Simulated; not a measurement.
# NaCl (001) on Pt(100): work function and capacitance, part 3 of 7

Aim: how a film of NaCl (001) changes the work function of Pt(100), and how thick it looks to a field.

Plane-wave DFT, LDA, built-in PAW.

So far, work function, upper face (eV): step 2 (the bare metal) 5.93; step 3 (10 atoms, units 1) 3.26.

## 7. Relaxing in the field, 10 atoms, units 1, field 0.1 V/Å

This step: plane-wave DFT, LDA, built-in PAW.

Now the atoms may follow the field. A weak field makes forces of meV/Å to tens of meV/Å, so the force tolerance is set well below the usual one.

Contents of input.yaml:

```yaml
crystal:
  lattice:
    - [3.98808225, 0.0, 0.0]
    - [0.0, 3.98808225, 0.0]
    - [0.0, 0.0, 26.2985579779]
  atoms:
    - { symbol: Pt, position: [0.0, 0.5, 0.3422240873] }
    - { symbol: Pt, position: [0.5, 0.0, 0.3422240873] }
    - { symbol: Pt, position: [0.0, 0.0, 0.4157332886] }
    - { symbol: Pt, position: [0.5, 0.5, 0.4157332886] }
    - { symbol: Pt, position: [0.0, 0.5, 0.4859273049] }
    - { symbol: Pt, position: [0.5, 0.0, 0.4859273049] }
    - { symbol: Pt, position: [0.0, 0.0, 0.561017545] }
    - { symbol: Pt, position: [0.5, 0.5, 0.5520604053] }
    - { symbol: Na, position: [0.5, 0.5, 0.6561697926] }
    - { symbol: Cl, position: [0.0, 0.0, 0.6568095013] }
kpoints:
  mp_grid: { grid: [8, 8, 1] }
hamiltonian:
  xc: lda
scf:
  occupations: { method: fermi_dirac, width: 0.1 }
  convergence: { dr2_threshold: 1.0e-10 }
efield:
  axis: 3
  dipole_correction: true
  ramp_position: 0.9741
  ramp_width: 0.0617
  amplitude: 0.1
relax:
  f_tol: 0.001
  max_steps: 60
  constraints: [{ sites: [0, 1, 2, 3] }]
output:
  write_potential: true
  write_density: true
  volumetric_format: npy
```

Launch:

```console
dft run input.yaml --threads 4 --pin off --max-ram 12288MiB --backend cpu --events-out ev --progress --plain --runs-dir out
```

Numbers of over 12 decimals in the logs are rounded to 6 here.

What it wrote:

```text
[...]
Crystal: 10 atoms, lattice volume = 418.273 Å³
Basis set: ecut = 420 eV, 8183 PW (Γ)
Bands: 96, of which v1, the nominal top of the filled ones, is band 80 counted from 1 (79 counted from 0)
Symmetry: 8 space group operations
[...]
k-points: 15 of 64
[...]
SCF iter   1: F=—  HF=-100473.472675 eV  |F-HF|=—  |Δ(HF+E_count)|=         —  Δρ=5.54e-2  dr2=1.78e1  ethr=3.10e-3  p=0.097 e·Å  D=4.21e-2 V/Å  ΔV_dip=-1.11 eV  dr2_dipole=5.14e-3  V_vac-E_F(+/−)=5.61/4.31 eV  ⟨swp⟩=7.9  Hψ=6156  notcnv=0  defer=29
[...]
SCF iter  17: F=-100469.549407 eV  HF=-100469.549407 eV  |F-HF|=3.49e-10  |Δ(HF+E_count)|=  7.28e-11  Δρ=5.86e-8  dr2=3.32e-11  ethr=1.00e-12  p=0.331 e·Å  D=1.43e-1 V/Å  ΔV_dip=-3.77 eV  dr2_dipole=4.12e-16  V_vac-E_F(+/−)=3.96/5.32 eV  ⟨swp⟩=6.2  Hψ=6418  notcnv=0
SCF 1 converged in 17 iterations: F = -100469.549407 eV  dr2 = 3.32e-11
[...]
relax step   1: F+E_penalty+E_count = -100469.54940736 eV  Δ(F+E_penalty+E_count) = +0.000e0 eV  max|allowed force component| = 4.054e-2 eV/Å  Δτ_max = 0.0000 Å  (17 SCF iters, accepted)
[...]
SCF iter  11: F=-100469.549617 eV  HF=-100469.549617 eV  |F-HF|=1.02e-10  |Δ(HF+E_count)|=  2.62e-10  Δρ=5.72e-8  dr2=3.28e-11  ethr=1.00e-12  p=0.336 e·Å  D=1.45e-1 V/Å  ΔV_dip=-3.83 eV  dr2_dipole=1.12e-12  V_vac-E_F(+/−)=3.90/5.32 eV  ⟨swp⟩=7.0  Hψ=7242  notcnv=0
SCF 2 converged in 11 iterations: F = -100469.549617 eV  dr2 = 3.28e-11
relax step   2: F+E_penalty+E_count = -100469.54961722 eV  Δ(F+E_penalty+E_count) = -2.099e-4 eV  max|allowed force component| = 2.259e-2 eV/Å  Δτ_max = 0.0092 Å  (11 SCF iters, accepted)
SCF iter   1: F=—  HF=-100469.549104 eV  |F-HF|=—  |Δ(HF+E_count)|=         —  Δρ=1.17e-4  dr2=4.27e-5  ethr=1.35e-6  p=0.336 e·Å  D=1.45e-1 V/Å  ΔV_dip=-3.83 eV  dr2_dipole=6.98e-7  V_vac-E_F(+/−)=3.90/5.32 eV  ⟨swp⟩=2.0  Hψ=2315  notcnv=0  defer=56
[...]
SCF iter   9: F=-100469.549665 eV  HF=-100469.549665 eV  |F-HF|=7.28e-11  |Δ(HF+E_count)|=  8.73e-11  Δρ=5.26e-8  dr2=1.60e-11  ethr=1.00e-12  p=0.336 e·Å  D=1.45e-1 V/Å  ΔV_dip=-3.83 eV  dr2_dipole=2.11e-13  V_vac-E_F(+/−)=3.90/5.32 eV  ⟨swp⟩=7.1  Hψ=7365  notcnv=0
SCF 3 converged in 9 iterations: F = -100469.549665 eV  dr2 = 1.60e-11
relax step   3: F+E_penalty+E_count = -100469.54966542 eV  Δ(F+E_penalty+E_count) = -4.821e-5 eV  max|allowed force component| = 5.433e-3 eV/Å  Δτ_max = 0.0024 Å  (9 SCF iters, accepted)
[...]
relax step   4: F+E_penalty+E_count = -100469.54967303 eV  Δ(F+E_penalty+E_count) = -7.604e-6 eV  max|allowed force component| = 1.615e-3 eV/Å  Δτ_max = 0.0024 Å  (9 SCF iters, accepted)
SCF iter   1: F=—  HF=-100469.549115 eV  |F-HF|=—  |Δ(HF+E_count)|=         —  Δρ=1.38e-5  dr2=1.08e-6  ethr=1.60e-8  p=0.337 e·Å  D=1.46e-1 V/Å  ΔV_dip=-3.83 eV  dr2_dipole=9.74e-8  V_vac-E_F(+/−)=3.89/5.32 eV  ⟨swp⟩=2.0  Hψ=2433  notcnv=0  defer=56
[...]
SCF iter   7: F=-100469.549674 eV  HF=-100469.549674 eV  |F-HF|=1.31e-10  |Δ(HF+E_count)|=  5.24e-10  Δρ=7.27e-8  dr2=4.50e-11  ethr=1.00e-12  p=0.337 e·Å  D=1.46e-1 V/Å  ΔV_dip=-3.83 eV  dr2_dipole=1.12e-13  V_vac-E_F(+/−)=3.89/5.32 eV  ⟨swp⟩=7.2  Hψ=7547  notcnv=0
SCF 5 converged in 7 iterations: F = -100469.549674 eV  dr2 = 4.50e-11
relax step   5: F+E_penalty+E_count = -100469.54967378 eV  Δ(F+E_penalty+E_count) = -7.557e-7 eV  max|allowed force component| = 2.821e-4 eV/Å  Δτ_max = 0.0007 Å  (7 SCF iters, accepted)
[...]
SCF converged after 7 iterations
Free energy (F): -100469.549674 eV
[...]
Internal energy: -100469.129384 eV  (E = F + TS)
E sigma→0 (E₀):  -100469.339529 eV
Entropy (-TS):   -0.420289 eV (-42.029 meV/atom)
Fermi energy:    4.234191 eV
Dipole field:    D = 0.145611 V/Å  (p = 0.336584 e·Å, saw-weighted, corrected)
Work function:   not extracted (applied field tilts the vacuum); planar V_es + V_field profile in the machine report
[...]
--- Forces (eV/Å), atoms counted from 1 ---
  atom   1  Pt    -0.00000000     0.00000000     0.85111343
  atom   2  Pt     0.00000000     0.00000000     0.85111343
  atom   3  Pt    -0.00000000     0.00000000    -0.90360740
  atom   4  Pt     0.00000000     0.00000000    -0.79843842
  atom   5  Pt     0.00000000     0.00000000     0.00010520
  atom   6  Pt     0.00000000     0.00000000     0.00010520
  atom   7  Pt     0.00000000     0.00000000    -0.00028211
  atom   8  Pt     0.00000000     0.00000000     0.00007093
  atom   9  Na     0.00000000     0.00000000    -0.00008695
  atom  10  Cl     0.00000000     0.00000000     0.00003362
  max |Σ_I F_I| component: 1.27e-4 eV/Å
--- Band table (eV; the first three rows and the last of 15) ---
  k-point 0: bands = [... 76 lower, 4.3261, 4.3584, 4.4096, 4.4096, 4.4629, 4.8033, 5.0696, 5.1342, ... 12 higher]
  k-point 1: bands = [... 76 lower, 3.9501, 4.1576, 4.2168, 4.3482, 4.3730, 4.5865, 4.8432, 5.4597, ... 12 higher]
  k-point 2: bands = [... 76 lower, 3.6985, 3.7257, 3.9517, 4.0161, 4.3865, 4.5198, 4.6120, 4.7263, ... 12 higher]
  k-point 14: bands = [... 76 lower, 4.1753, 4.1753, 4.2288, 4.3604, 4.8682, 5.2059, 5.2059, 5.4445, ... 12 higher]
--- Relaxed structure (5 steps of the walk, 5 accepted, 0 SCFs on fresh bases) ---
  F+E_penalty+E_count = -100469.54967378 eV   max|allowed force component| = 2.821e-4 eV/Å
  atoms:
    - { symbol: Pt, position: [0.0, 0.5, 0.3422240873] }
    - { symbol: Pt, position: [0.5, 0.0, 0.3422240873] }
    - { symbol: Pt, position: [0.0, 0.0, 0.4157332886] }
    - { symbol: Pt, position: [0.5, 0.5, 0.4157332886] }
    - { symbol: Pt, position: [0, 0.5, 0.485933] }
    - { symbol: Pt, position: [0.5, 0.0, 0.485933] }
    - { symbol: Pt, position: [0, 0.0, 0.561069] }
    - { symbol: Pt, position: [0.5, 0.5, 0.552080] }
    - { symbol: Na, position: [0.5, 0.5, 0.656369] }
    - { symbol: Cl, position: [0, 0.0, 0.656460] }
```

Run time: 86 s. Hardware: 4 threads of Arm Neoverse V1, shared host; peak memory 1.2 GiB.

Step by step:

```csv
step,energy less that of the first step (eV),largest force component (eV/Å)
1,0.0000,0.0405
2,-0.0002,0.0226
3,-0.0003,0.0054
4,-0.0003,0.0016
5,-0.0003,0.0003
```

Forces are held to the 8 operations that the run works with; a distortion that breaks them can't arise in this run.

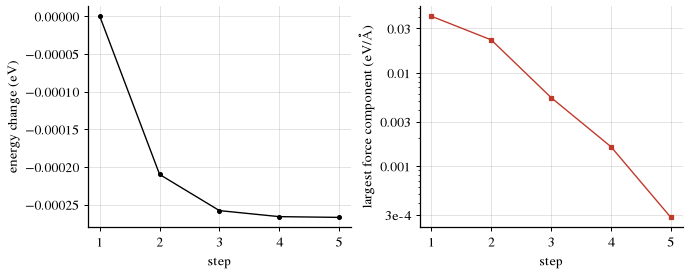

Energy and largest force along the relaxation.

The relaxed structure:

```
Pt Na Cl
1.0
     3.98808    0.00000    0.00000
     0.00000    3.98808    0.00000
     0.00000    0.00000   26.29856
Pt Na Cl
8 1 1
Cartesian
  0.0000 1.9940 9.0000
  1.9940 0.0000 9.0000
  0.0000 0.0000 10.9332
  1.9940 1.9940 10.9332
  0.0000 1.9940 12.7793
  1.9940 0.0000 12.7793
  0.0000 0.0000 14.7553
  1.9940 1.9940 14.5189
  1.9940 1.9940 17.2616
  0.0000 0.0000 17.2640
```

This step gave:

| Quantity | Value |
| --- | --- |
| energy at zero smearing | -100469.3395 eV |
| dipole along the normal | 0.3366 e·Å |

The relaxation took 5 steps and lowered the energy by 2.7e-4 eV; the largest force on the free atoms ends at 2.8e-4 eV/Å.

The dipole is 0.337 e·Å.

## 8. Field on, atoms free, 10 atoms, units 1, field -0.1 V/Å

The opposite sign, again from the field-free geometry; the difference of the two cancels what relaxes without a field.

Changes to input.yaml since step 7:

```diff
@@ -28,3 +28,3 @@
   ramp_width: 0.0617
-  amplitude: 0.1
+  amplitude: -0.1
 relax:
```

What it wrote:

```text
[...]
Crystal: 10 atoms, lattice volume = 418.273 Å³
Basis set: ecut = 420 eV, 8183 PW (Γ)
Bands: 96, of which v1, the nominal top of the filled ones, is band 80 counted from 1 (79 counted from 0)
Symmetry: 8 space group operations
[...]
k-points: 15 of 64
[...]
SCF iter   1: F=—  HF=-100473.403624 eV  |F-HF|=—  |Δ(HF+E_count)|=         —  Δρ=5.51e-2  dr2=1.74e1  ethr=3.10e-3  p=-0.097 e·Å  D=-4.19e-2 V/Å  ΔV_dip=1.10 eV  dr2_dipole=3.70e-3  V_vac-E_F(+/−)=4.29/5.60 eV  ⟨swp⟩=8.0  Hψ=6162  notcnv=0  defer=20
[...]
SCF iter  16: F=-100469.501796 eV  HF=-100469.501796 eV  |F-HF|=1.75e-10  |Δ(HF+E_count)|=  1.16e-10  Δρ=1.05e-7  dr2=9.67e-11  ethr=1.00e-12  p=0.145 e·Å  D=6.26e-2 V/Å  ΔV_dip=-1.65 eV  dr2_dipole=5.76e-14  V_vac-E_F(+/−)=2.51/6.58 eV  ⟨swp⟩=6.2  Hψ=7741  notcnv=0
SCF 1 converged in 16 iterations: F = -100469.501796 eV  dr2 = 9.67e-11
[...]
relax step   1: F+E_penalty+E_count = -100469.50179614 eV  Δ(F+E_penalty+E_count) = +0.000e0 eV  max|allowed force component| = 4.296e-2 eV/Å  Δτ_max = 0.0000 Å  (16 SCF iters, accepted)
[...]
SCF iter  10: F=-100469.502013 eV  HF=-100469.502013 eV  |F-HF|=4.80e-10  |Δ(HF+E_count)|=  1.31e-10  Δρ=9.94e-8  dr2=8.59e-11  ethr=1.00e-12  p=0.139 e·Å  D=6.03e-2 V/Å  ΔV_dip=-1.59 eV  dr2_dipole=4.72e-12  V_vac-E_F(+/−)=2.57/6.58 eV  ⟨swp⟩=7.9  Hψ=7973  notcnv=0
SCF 2 converged in 10 iterations: F = -100469.502013 eV  dr2 = 8.59e-11
relax step   2: F+E_penalty+E_count = -100469.50201289 eV  Δ(F+E_penalty+E_count) = -2.167e-4 eV  max|allowed force component| = 2.976e-2 eV/Å  Δτ_max = 0.0097 Å  (10 SCF iters, accepted)
SCF iter   1: F=—  HF=-100469.501544 eV  |F-HF|=—  |Δ(HF+E_count)|=         —  Δρ=1.36e-4  dr2=1.29e-4  ethr=1.95e-6  p=0.139 e·Å  D=6.03e-2 V/Å  ΔV_dip=-1.59 eV  dr2_dipole=2.48e-5  V_vac-E_F(+/−)=2.57/6.58 eV  ⟨swp⟩=2.0  Hψ=2268  notcnv=0  defer=51
[...]
SCF iter   9: F=-100469.502081 eV  HF=-100469.502081 eV  |F-HF|=1.02e-10  |Δ(HF+E_count)|=  1.02e-10  Δρ=4.81e-8  dr2=2.68e-11  ethr=1.00e-12  p=0.140 e·Å  D=6.04e-2 V/Å  ΔV_dip=-1.59 eV  dr2_dipole=1.12e-12  V_vac-E_F(+/−)=2.57/6.58 eV  ⟨swp⟩=7.0  Hψ=7421  notcnv=0
SCF 3 converged in 9 iterations: F = -100469.502081 eV  dr2 = 2.68e-11
relax step   3: F+E_penalty+E_count = -100469.50208089 eV  Δ(F+E_penalty+E_count) = -6.800e-5 eV  max|allowed force component| = 9.672e-3 eV/Å  Δτ_max = 0.0030 Å  (9 SCF iters, accepted)
[...]
relax step   4: F+E_penalty+E_count = -100469.50209652 eV  Δ(F+E_penalty+E_count) = -1.563e-5 eV  max|allowed force component| = 2.509e-3 eV/Å  Δτ_max = 0.0026 Å  (9 SCF iters, accepted)
SCF iter   1: F=—  HF=-100469.501515 eV  |F-HF|=—  |Δ(HF+E_count)|=         —  Δρ=1.31e-5  dr2=3.65e-6  ethr=1.01e-8  p=0.139 e·Å  D=6.02e-2 V/Å  ΔV_dip=-1.58 eV  dr2_dipole=1.38e-6  V_vac-E_F(+/−)=2.58/6.58 eV  ⟨swp⟩=2.0  Hψ=2500  notcnv=0  defer=52
[...]
SCF iter   7: F=-100469.502097 eV  HF=-100469.502097 eV  |F-HF|=2.04e-10  |Δ(HF+E_count)|=  3.06e-10  Δρ=7.54e-8  dr2=5.27e-11  ethr=1.00e-12  p=0.139 e·Å  D=6.01e-2 V/Å  ΔV_dip=-1.58 eV  dr2_dipole=2.96e-12  V_vac-E_F(+/−)=2.58/6.58 eV  ⟨swp⟩=6.9  Hψ=8322  notcnv=0
SCF 5 converged in 7 iterations: F = -100469.502097 eV  dr2 = 5.27e-11
relax step   5: F+E_penalty+E_count = -100469.50209713 eV  Δ(F+E_penalty+E_count) = -6.100e-7 eV  max|allowed force component| = 4.253e-4 eV/Å  Δτ_max = 0.0006 Å  (7 SCF iters, accepted)
[...]
SCF converged after 7 iterations
Free energy (F): -100469.502097 eV
[...]
Internal energy: -100469.080831 eV  (E = F + TS)
E sigma→0 (E₀):  -100469.291464 eV
Entropy (-TS):   -0.421266 eV (-42.127 meV/atom)
Fermi energy:    4.252373 eV
Dipole field:    D = 0.060114 V/Å  (p = 0.138956 e·Å, saw-weighted, corrected)
Work function:   not extracted (applied field tilts the vacuum); planar V_es + V_field profile in the machine report
[...]
--- Forces (eV/Å), atoms counted from 1 ---
  atom   1  Pt    -0.00000000     0.00000000     0.85384205
  atom   2  Pt     0.00000000     0.00000000     0.85384205
  atom   3  Pt    -0.00000000     0.00000000    -0.89975253
  atom   4  Pt    -0.00000000     0.00000000    -0.80774128
  atom   5  Pt     0.00000000     0.00000000    -0.00026071
  atom   6  Pt     0.00000000     0.00000000    -0.00026071
  atom   7  Pt    -0.00000000     0.00000000     0.00042534
  atom   8  Pt     0.00000000     0.00000000    -0.00026470
  atom   9  Na     0.00000000     0.00000000     0.00023121
  atom  10  Cl    -0.00000000     0.00000000    -0.00002368
  max |Σ_I F_I| component: 3.70e-5 eV/Å
--- Band table (eV; the first three rows and the last of 15) ---
  k-point 0: bands = [... 76 lower, 4.3452, 4.3754, 4.4295, 4.4295, 4.4800, 4.8261, 5.0678, 5.1531, ... 12 higher]
  k-point 1: bands = [... 76 lower, 3.9695, 4.1795, 4.2342, 4.3657, 4.3933, 4.6070, 4.8625, 5.4475, ... 12 higher]
  k-point 2: bands = [... 76 lower, 3.7172, 3.7436, 3.9688, 4.0354, 4.4061, 4.5381, 4.6315, 4.7285, ... 12 higher]
  k-point 14: bands = [... 76 lower, 4.1971, 4.1971, 4.2482, 4.3794, 4.8928, 5.2226, 5.2226, 5.4651, ... 12 higher]
--- Relaxed structure (5 steps of the walk, 5 accepted, 0 SCFs on fresh bases) ---
  F+E_penalty+E_count = -100469.50209713 eV   max|allowed force component| = 4.253e-4 eV/Å
  atoms:
    - { symbol: Pt, position: [0.0, 0.5, 0.3422240873] }
    - { symbol: Pt, position: [0.5, 0.0, 0.3422240873] }
    - { symbol: Pt, position: [0.0, 0.0, 0.4157332886] }
    - { symbol: Pt, position: [0.5, 0.5, 0.4157332886] }
    - { symbol: Pt, position: [0, 0.5, 0.485918] }
    - { symbol: Pt, position: [0.5, 0.0, 0.485918] }
    - { symbol: Pt, position: [0, 0.0, 0.560994] }
    - { symbol: Pt, position: [0.5, 0.5, 0.552047] }
    - { symbol: Na, position: [0.5, 0.5, 0.655979] }
    - { symbol: Cl, position: [0, 0.0, 0.657223] }
```

The job ended after 83 s (4 threads; peak memory 1.2 GiB; 5.5 min of CPU time).

Step by step:

```csv
step,energy less that of the first step (eV),largest force component (eV/Å)
1,0.0000,0.0430
2,-0.0002,0.0298
3,-0.0003,0.0097
4,-0.0003,0.0025
5,-0.0003,0.0004
```

The run keeps the 8 symmetry operations that it works with, so distortions that break them were not tested.

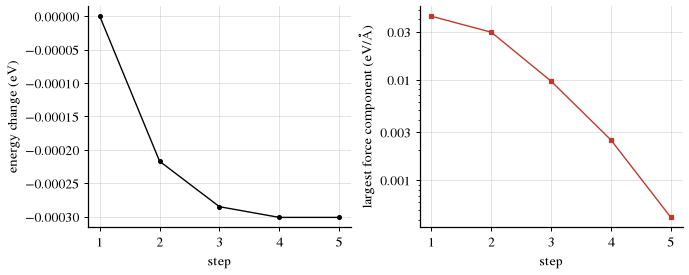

Energy and largest force along the relaxation.

The atoms that moved most (Å):

| atom | dx | dy | dz | length |
| --- | --- | --- | --- | --- |
| Cl10 | 0.000 | 0.000 | 0.011 | 0.011 |
| Na9 | 0.000 | 0.000 | -0.005 | 0.005 |

This step gave:

- energy at zero smearing: -100469.2915 eV
- dipole along the normal: 0.1390 e·Å

The relaxation took 5 steps and lowered the energy by 3.0e-4 eV; the largest force on the free atoms ends at 4.2e-4 eV/Å.

The dipole is 0.139 e·Å.

[end of part 3 of 7]

[Logs are printed without paths, hosts, clocks, repeated set-up lines and the standing remarks that a program may print on its own settings, such as how far it seeks lower states.]

[Hosts, paths, dates, database ids (printed as entryN), source tags and the programs' standing remarks are cut or masked in the printed files.]

[Maps of the electrostatic potential energy from the program leave out the sawtooth potential of an applied field or a dipole correction, so their vacuum need not be flat; planar profiles and work functions include it.]
